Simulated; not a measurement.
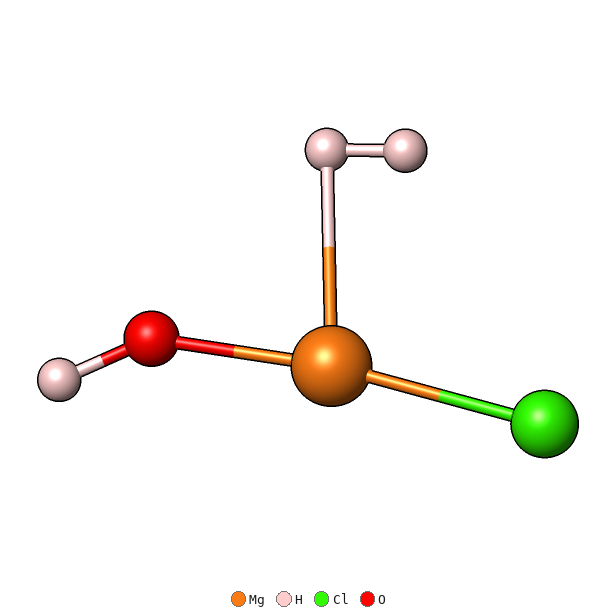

Harmonic vibrations computed with RKS PBE0-D4/def2-TZVP at a stationary point of the same level.

**Is this a minimum or a saddle point?**

A minimum: no imaginary frequency, and the lowest mode lies at 140 cm⁻¹.

**How many vibrational modes are there, and where do they lie?**

12 modes: 140, 142, 178, 226, 329, 404, 413, 419, 803, 849, 4037, 4253 cm⁻¹.

Cost: the PBE0-D4/def2-TZVP vibrational analysis behind this (6 atoms in its input) took 60 s (wall time) on 2 threads of AMD EPYC 7R43. The host was shared, so the time is rough. The program was a development build.
